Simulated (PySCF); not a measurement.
# M06-2X/STO-3G run of CH3O− (SMILES C[O-])

Aim: the vertical singlet–triplet gap of CH3O− at M06-2X/STO-3G, from 2 runs. 

The results are computed with PySCF 2.14.0.

### Step 1. The molecule

CH3O−: 5 atoms, total charge -1, spin state singlet. As SMILES, `C[O-]`. Geometry: relaxed at PBE0-D4/def2-TZVPD.

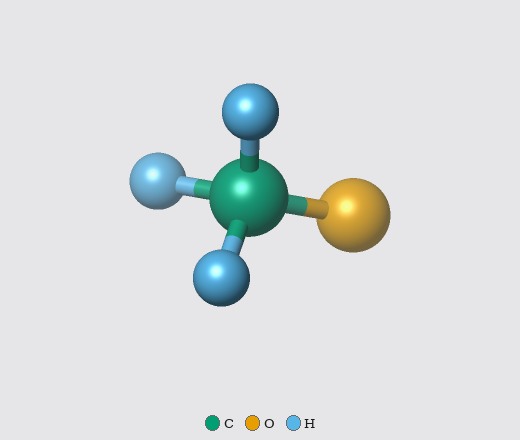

Viewed from a chosen angle; carbon teal, oxygen amber, hydrogen blue.

### Step 2. The energy at M06-2X/STO-3G

The input, input.py:

```python
from pyscf import gto, dft

mol = gto.Mole()
mol.atom = '''
C        0.023600      -0.019000      -0.005800
O        1.039000      -0.838200      -0.254900
H       -1.013900      -0.475800      -0.098000
H       -0.049300       0.896000      -0.677200
H        0.000600       0.437000       1.035800
'''
mol.charge = -1
mol.max_memory = 1860
mol.verbose = 3
mol.basis = 'sto-3g'
mol.build()

mf = dft.RKS(mol, xc='m06-2x')
mf.grids.level = 5
mf.conv_tol = 1e-10
mf.kernel()
if not mf.converged:
    mf = mf.newton().run(mf.mo_coeff, mf.mo_occ)

energy = mf.e_tot
print(f'total energy: {energy:.8f} hartree')
```

The run is started by

```bash
$ OMP_NUM_THREADS=1 python input.py
```

The program printed:

```text
converged SCF energy = -113.344289216334
total energy: -113.34428922 hartree
```

It took 2.8 s on 1 thread of Arm Neoverse V1, shared host; peak memory 0.18 GiB.

### Step 3. The triplet

The input, run.py:

```python
from pyscf import gto, dft

mol = gto.M(
    atom='''
C    0.023600  -0.019000  -0.005800
O    1.039000  -0.838200  -0.254900
H   -1.013900  -0.475800  -0.098000
H   -0.049300   0.896000  -0.677200
H    0.000600   0.437000   1.035800
''',
    max_memory=1860,
    verbose=3,
    charge=-1,
    basis='sto-3g',
    spin=2,
)

mf = dft.UKS(mol)
mf.xc = 'm06-2x'
mf.grids.level = 5
mf.conv_tol = 1e-10
mf.kernel()
if not mf.converged:
    mf = mf.newton().run(mf.mo_coeff, mf.mo_occ)

energy = mf.e_tot
print('E = %.10f Eh' % energy)
```

The run is started by

```bash
$ OMP_NUM_THREADS=1 python run.py
```

The program printed:

```text
WARN: HOMO 0.395247281116501 >= LUMO -0.255494783686183

WARN: HOMO 0.725366255492127 >= LUMO 0.623447827133623

WARN: HOMO 0.722536005483563 >= LUMO 0.462111562215494

WARN: HOMO 0.679627268633342 >= LUMO 0.449812086649973

WARN: HOMO 0.684923119951485 >= LUMO 0.452191123261075

WARN: HOMO 0.685797950998944 >= LUMO 0.449380690366754

WARN: HOMO 0.685852506942894 >= LUMO 0.449234331795991

WARN: HOMO 0.685880067209309 >= LUMO 0.448865019097423

WARN: HOMO 0.680121495293044 >= LUMO 0.45463137336772

WARN: HOMO 0.681666657765559 >= LUMO 0.448367685736037

WARN: HOMO 0.677601954194313 >= LUMO 0.447566442415004

WARN: HOMO 0.676288118987613 >= LUMO 0.449592230064524

WARN: HOMO 0.676116557565773 >= LUMO 0.448578527532791

WARN: HOMO 0.675943313999271 >= LUMO 0.448130250284916

WARN: HOMO 0.67623075820233 >= LUMO 0.448624284162374

WARN: HOMO 0.676159704889236 >= LUMO 0.445911451332033

WARN: HOMO 0.676478084826557 >= LUMO 0.447723571589359

WARN: HOMO 0.676289332750496 >= LUMO 0.450332399925356

WARN: HOMO 0.667182540944208 >= LUMO 0.456086137221138

WARN: HOMO 0.67520563576933 >= LUMO 0.449397139965804

WARN: HOMO 0.675864490824598 >= LUMO 0.450456924672507

WARN: HOMO 0.676494719596443 >= LUMO 0.449680341739762

WARN: HOMO 0.676771423882245 >= LUMO 0.449840770585118

WARN: HOMO 0.67752360871726 >= LUMO 0.449615320748654

WARN: HOMO 0.672061394950194 >= LUMO 0.449709520431394

WARN: HOMO 0.679898903420398 >= LUMO 0.44728040912648

WARN: HOMO 0.682309474610412 >= LUMO 0.446809156669217

WARN: HOMO 0.684304539045243 >= LUMO 0.451898412038415

WARN: HOMO 0.683273977496615 >= LUMO 0.454740725990272

WARN: HOMO 0.684811088071464 >= LUMO 0.447511608333558

WARN: HOMO 0.684008186802944 >= LUMO 0.447114457107191

WARN: HOMO 0.680584099641124 >= LUMO 0.450372931586981

WARN: HOMO 0.66295604798938 >= LUMO 0.455416858949167

WARN: HOMO 0.66209635736811 >= LUMO 0.454468315218291

WARN: HOMO 0.66917266573913 >= LUMO 0.448722016369992

WARN: HOMO 0.688792160738992 >= LUMO 0.431428057735738

WARN: HOMO 0.693845054717545 >= LUMO 0.428883924250105

WARN: HOMO 0.678172996019502 >= LUMO 0.441161324912658

WARN: HOMO 0.674698829245806 >= LUMO 0.448863624295711

WARN: HOMO 0.678356841681348 >= LUMO 0.446976383788512

WARN: HOMO 0.673053444543477 >= LUMO 0.45710778769476

WARN: HOMO 0.676344651103911 >= LUMO 0.450460851543949

WARN: HOMO 0.679785115867831 >= LUMO 0.440534786067909

WARN: HOMO 0.678878604266516 >= LUMO 0.445090019126366

WARN: HOMO 0.684304086753492 >= LUMO 0.434206326241551

WARN: HOMO 0.681385517605085 >= LUMO 0.437206115923946

WARN: HOMO 0.677149292768582 >= LUMO 0.451731798375152

WARN: HOMO 0.679235601789025 >= LUMO 0.450785294462024

WARN: HOMO 0.67940951151737 >= LUMO 0.444714318483556

WARN: HOMO 0.680066839831264 >= LUMO 0.444309917192886

SCF not converged.
SCF energy = -112.923460134257 after 50 cycles  <S^2> = 2.0052591  2S+1 = 3.003504

WARN: HOMO 0.685845250849564 >= LUMO 0.444255204365365

WARN: HOMO 0.6431711662638412 > LUMO 0.4308255721557759 was found in the canonicalized orbitals.

converged SCF energy = -112.963817951709  <S^2> = 2.0025735  2S+1 = 3.0017152
E = -112.9638179517 Eh
```

Wall time 44 s (1 thread of Arm Neoverse V1, shared host); peak memory 0.45 GiB.

### Step 4. What came out

At M06-2X/STO-3G:

| quantity | value |
| --- | --- |
| singlet: total energy | -113.34429 Eh |
| singlet: HOMO energy | 7.07 eV |
| singlet: LUMO energy | 22.24 eV |
| singlet: HOMO–LUMO gap | 15.17 eV |
| triplet: total energy | -112.96382 Eh |
| triplet: HOMO energy (highest over α and β) | 17.50 eV |
| triplet: ⟨S²⟩ | 2.003 |
| vertical energy of the triplet above the singlet | 10.353 eV |

In words: The triplet holds its last electron at positive energy: it is probably unbound, and the gap below is then set by the finite basis. At this shape the triplet lies 10.35 eV (999 kJ/mol) above the singlet. For an anion a state so high probably lies above electron detachment. The HOMO of this anion lies above zero, so its frontier levels hang on the basis. Mulliken charges (singlet) run from -0.59 on O2 to -0.09 on C1. The HOMO (singlet) lies at positive energy, 7.07 eV: either the electron is unbound or self-interaction and a compact basis push the level up; values depend on the basis. The HOMO (triplet) lies at positive energy, 17.50 eV: either the electron is unbound or self-interaction and a compact basis push the level up; values depend on the basis.
